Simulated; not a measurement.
# Ir(111) / 1 layer Au(111) / Ir(111): resistance against film thickness, part 2 of 2

Wanted: interface resistance and thickness dependence for Ir(111) / 1 layer Au(111) / Ir(111).

unnamed code; plane-wave DFT, PBE, PAW files; ballistic transport by layer matching (Landauer), zero bias.

So far. Step 4 (With 5 layers, k-mesh 16×16×1, film layers 5): The conductance of the junction is 5.5e14 S/m², 4.9 % under the 5.8e14 S/m² of the last finished run, within the error estimates, leads' steps apart, of 6.7 and 7 %.

## Step 5: With 7 layers, k-mesh 16×16×1, film layers 7

The stack now holds 7 film layers; the k-mesh follows the cell, and the energies span -0.27 to 0.27 eV.

System of this step: Ir(111) / 7 layers Au(111) / Ir(111). The cell holds 15 atoms: 8 Ir and 7 Au. Its edges and angles: a = 2.715 Å, b = 2.715 Å, c = 36.330 Å, α = 90.0°, β = 90.0°, γ = 120.0°. It derives from Ir and Au. Regions: lead, 8 atoms (8 Ir); films, 7 atoms (7 Au). The structure is stacked along c, and the current runs across the ab planes.

input.yaml reads:

```yaml
crystal:
  lattice:
    - [2.7148657757, 0.0, 0.0]
    - [-1.3574328878, 2.3511427296, 0.0]
    - [0.0, 0.0, 36.3299723083]
  atoms:
    - { symbol: Ir, position: [0.0, 0.0, 0.0305075738] }
    - { symbol: Ir, position: [0.3333333333, 0.6666666667, 0.0915227214] }
    - { symbol: Ir, position: [0.6666666667, 0.3333333333, 0.1525378691] }
    - { symbol: Ir, position: [0.0, 0.0, 0.2135530167] }
    - { symbol: Au, position: [0.3333333333, 0.6666666667, 0.2806233633] }
    - { symbol: Au, position: [0.6666666667, 0.3333333333, 0.3537489089] }
    - { symbol: Au, position: [0.0, 0.0, 0.4268744544] }
    - { symbol: Au, position: [0.3333333333, 0.6666666667, 0.5] }
    - { symbol: Au, position: [0.6666666667, 0.3333333333, 0.5731255456] }
    - { symbol: Au, position: [0.0, 0.0, 0.6462510911] }
    - { symbol: Au, position: [0.3333333333, 0.6666666667, 0.7193766367] }
    - { symbol: Ir, position: [0.6666666667, 0.3333333333, 0.7864469833] }
    - { symbol: Ir, position: [0.0, 0.0, 0.8474621309] }
    - { symbol: Ir, position: [0.3333333333, 0.6666666667, 0.9084772786] }
    - { symbol: Ir, position: [0.6666666667, 0.3333333333, 0.9694924262] }
kpoints:
  mp_grid: { grid: [16, 16, 1] }
hamiltonian:
  xc: pbe
scf:
  occupations: { method: fermi_dirac, width: 0.1 }
output:
  transmission:
    leads: [[0, 1]]
    kmesh: [30, 30]
    e_range: [-0.27, 0.27]
    de: 0.036
  write_potential: true
  write_density: true
  volumetric_format: npy
```

Run with:

```sh
$ dft run input.yaml --threads 4 --pin off --max-ram 8192MiB --backend cpu --events-out ev --progress --plain --runs-dir out
```

Numbers of over 12 decimals in the logs are rounded to 6 here.

Log:

```text
[...]
Crystal: 15 atoms, lattice volume = 231.896 Å³
Basis set: ecut = 420 eV, 4579 PW (Γ)
Bands: 162, of which v1, the nominal top of the filled ones, is band 135 counted from 1 (134 counted from 0)
Symmetry: 12 space group operations
[...]
k-points: 30 of 256
[...]
--- Transmission ---
  basis      : 55 plane waves across, 60 finite elements along
  points     : 91, standing for a mesh of 30 x 30
[...]
filled         : 6.6 meV under the level at which it is neutral
    channels       : 1.588889e0 a spin
[...]
slowest decay  : 0.0392 /Å at (0.3333, 0.3333)
  junction   : crystal 0 to crystal 0, 0.70 to 34.81 Å
    transmission   : 4.462074e-1 a spin
[...]
resistance     : 1.3362e-3 Ω µm² beyond half of each lead's own
[key lines of the parts left out:]
SCF converged after 11 iterations
Free energy (F): -187526.148058 eV
Fermi energy:    23.209755 eV
```

It took 66 s on 4 threads of Arm Neoverse V2, shared host; peak memory 1.5 GiB.

This step gave:

```
free energy                                                                : -187526.1481 eV
energy at zero smearing                                                    : -187525.9790 eV
Fermi energy                                                               : 23.21 eV
conductance of the junction                                                : 5.39e14 S/m²
junction conductance per cell                                              : 0.4441 G₀
estimated errors of the junction's conductance                             : 0.3, 0, 7.2, 11.3, 0.3 % (energy step, band edges, k-mesh, leads' steps, distance from neutral)
area resistance that the stack adds (contact term taken off, spin by spin) : 1.336 fΩ m²
```

Per spin. Table of transmission, zone mean by energy, zero at the Fermi level:

```
energy (eV)  transmission, zone mean
     -0.270                    0.418
     -0.234                    0.401
     -0.198                    0.421
     -0.162                    0.423
     -0.126                    0.440
     -0.090                    0.438
     -0.054                    0.429
     -0.018                    0.442
      0.018                    0.446
      0.054                    0.457
      0.090                    0.468
      0.126                    0.476
      0.162                    0.489
      0.198                    0.492
      0.234                    0.488
      0.270                    0.490
```

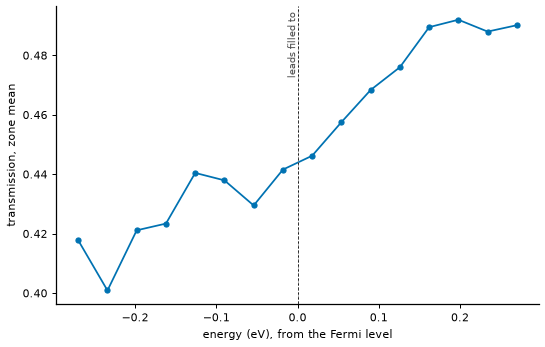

Transmission, zone mean, plotted against energy.

The conductance of the junction is 5.4e14 S/m², 1.8 % under the 5.5e14 S/m² of the last finished run, within the error estimates, leads' steps apart, of 7 and 7.2 %. The estimate from the leads' steps, 11 %, is larger still.

## Step 6: With 9 layers, k-mesh 16×16×1, film layers 9

The stack now holds 9 film layers; the k-mesh follows the cell, and the energies span -0.27 to 0.27 eV.

System of this step: Ir(111) / 9 layers Au(111) / Ir(111). The cell holds 17 atoms: 8 Ir and 9 Au. Its edges and angles: a = 2.715 Å, b = 2.715 Å, c = 41.673 Å, α = 88.1°, β = 91.9°, γ = 120.0°. It derives from Ir and Au. Regions: lead, 8 atoms (8 Ir); films, 9 atoms (9 Au). The structure is stacked along c, and the current runs across the ab planes.

input.yaml reads:

```yaml
crystal:
  lattice:
    - [2.7148657757, 0.0, 0.0]
    - [-1.3574328878, 2.3511427296, 0.0]
    - [-1.3574328878, 0.7837142432, 41.6432703997]
  atoms:
    - { symbol: Ir, position: [0.008871696, 0.991128304, 0.0266150881] }
    - { symbol: Ir, position: [0.3599484215, 0.6400515785, 0.0798452644] }
    - { symbol: Ir, position: [0.7110251469, 0.2889748531, 0.1330754407] }
    - { symbol: Ir, position: [0.0621018723, 0.9378981277, 0.1863056169] }
    - { symbol: Au, position: [0.4149394682, 0.5850605318, 0.2448184045] }
    - { symbol: Au, position: [0.7695379345, 0.2304620655, 0.3086138034] }
    - { symbol: Au, position: [0.1241364007, 0.8758635993, 0.3724092022] }
    - { symbol: Au, position: [0.478734867, 0.521265133, 0.4362046011] }
    - { symbol: Au, position: [0.8333333333, 0.1666666667, 0.5] }
    - { symbol: Au, position: [0.1879317996, 0.8120682004, 0.5637953989] }
    - { symbol: Au, position: [0.5425302659, 0.4574697341, 0.6275907978] }
    - { symbol: Au, position: [0.8971287322, 0.1028712678, 0.6913861966] }
    - { symbol: Au, position: [0.2517271985, 0.7482728015, 0.7551815955] }
    - { symbol: Ir, position: [0.6045647944, 0.3954352056, 0.8136943831] }
    - { symbol: Ir, position: [0.9556415198, 0.0443584802, 0.8669245593] }
    - { symbol: Ir, position: [0.3067182452, 0.6932817548, 0.9201547356] }
    - { symbol: Ir, position: [0.6577949706, 0.3422050294, 0.9733849119] }
kpoints:
  mp_grid: { grid: [16, 16, 1] }
hamiltonian:
  xc: pbe
scf:
  occupations: { method: fermi_dirac, width: 0.1 }
output:
  transmission:
    leads: [[0, 1]]
    kmesh: [30, 30]
    e_range: [-0.27, 0.27]
    de: 0.036
  write_potential: true
  write_density: true
  volumetric_format: npy
```

Log:

```text
[...]
Crystal: 17 atoms, lattice volume = 265.811 Å³
Basis set: ecut = 420 eV, 5233 PW (Γ)
Bands: 185, of which v1, the nominal top of the filled ones, is band 154 counted from 1 (153 counted from 0)
Symmetry: 4 space group operations
k-points: 73 of 256
[...]
--- Transmission ---
  basis      : 55 plane waves across, 68 finite elements along
  points     : 241, standing for a mesh of 30 x 30
[...]
filled         : 7.2 meV under the level at which it is neutral
    channels       : 1.575556e0 a spin
[...]
slowest decay  : 0.0403 /Å at (0.3333, 0.3333)
  junction   : crystal 0 to crystal 0, 0.70 to 40.12 Å
    transmission   : 4.467168e-1 a spin
[...]
resistance     : 1.3133e-3 Ω µm² beyond half of each lead's own
[key lines of the parts left out:]
SCF converged after 12 iterations
Free energy (F): -213824.520265 eV
Fermi energy:    22.891263 eV
```

Wall time 3.5 min (4 threads); peak memory 2.7 GiB; 12 min of CPU time.

Numbers from this step:

* free energy: -213824.5203 eV
* energy at zero smearing: -213824.3501 eV
* Fermi energy: 22.89 eV
* step of the lead's potential: 7.8 meV
* conductance of the junction: 5.46e14 S/m²
* junction conductance per cell: 0.4497 G₀
* estimated errors of the junction's conductance: 0.5, 1.3, 7.1, 5.6, 0.3 % (energy step, band edges, k-mesh, leads' steps, distance from neutral)
* area resistance that the stack adds (contact term taken off, spin by spin): 1.313 fΩ m²

Per spin. Transmission, zone mean against energy, zero at the Fermi level:

```
energy (eV)  transmission, zone mean
     -0.270                    0.422
     -0.234                    0.403
     -0.198                    0.405
     -0.162                    0.415
     -0.126                    0.437
     -0.090                    0.439
     -0.054                    0.433
     -0.018                    0.450
      0.018                    0.447
      0.054                    0.464
      0.090                    0.475
      0.126                    0.495
      0.162                    0.482
      0.198                    0.480
      0.234                    0.477
      0.270                    0.481
```

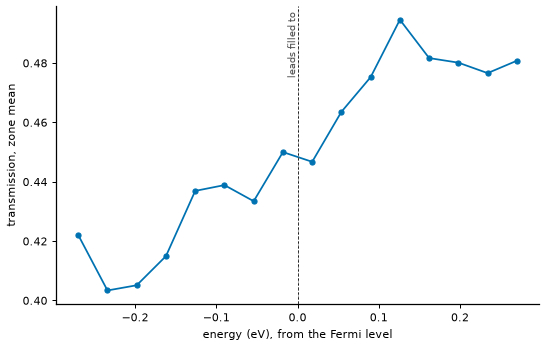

Transmission, zone mean, plotted against energy.

The conductance of the junction is 5.5e14 S/m², 1.2 % over the 5.4e14 S/m² of the last finished run, within the error estimates, leads' steps apart, of 7.2 and 7.1 %.

## Step 7: Cost and result by level

Times are for 4 threads of Arm Neoverse V2, shared host. Results by setting:

```
no.  film layers  area resistance that the stack adds (contact term taken off, spin by spin) (fΩ m²)  conductance of the junction (S/m²)     time  memory (GiB)
  1            1                                                                               0.484                             9.97e14     78 s          0.84
  2            3                                                                               1.213                             5.77e14  1.9 min           1.3
  3            5                                                                               1.303                             5.49e14    3 min           1.7
  4            7                                                                               1.336                             5.39e14     66 s           1.5
  5            9                                                                               1.313                             5.46e14  3.5 min           2.7
```

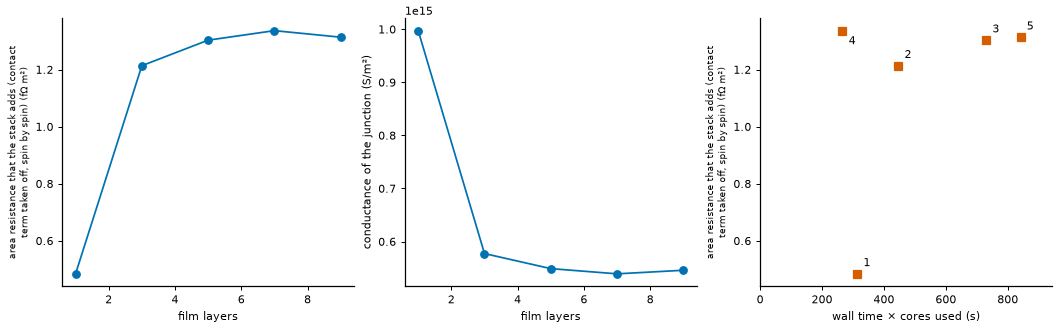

The series as plots; the last panel sets the first result against cost, with the runs numbered as in the table.

## Step 8: Summary of results

| Property | Result |
| --- | --- |
| area resistance, 1 layer | 0.484 fΩ m² |
| area resistance, 3 layers | 1.21 fΩ m² |
| area resistance, 5 layers | 1.30 fΩ m² |
| area resistance, 7 layers | 1.34 fΩ m² |
| area resistance, 9 layers | 1.31 fΩ m² |

The stack adds 0.48 fΩ m² with 1 layer and 1.3 fΩ m² with 9. From 3 layers on no step exceeds the two runs' error estimates together, as expected where only the two interfaces scatter; half the mean, 0.65 fΩ m², is a rough coherent figure for one interface. Atoms sit on ideal sites and aren't relaxed. Spin-orbit coupling is left out, which matters for Au and Ir. Au(111) is compressed by 5.9 % in plane to fit Ir(111). 1 further run is left out: refused by the program, or repeats without effect or without named leads.

[Logs are printed without paths, hosts, clocks, repeated set-up lines and the standing remarks that a program may print on its own settings, such as how far it seeks lower states.]

[Hosts, paths, dates, database ids (printed as entryN), source tags and the programs' standing remarks are cut or masked in the printed files.]
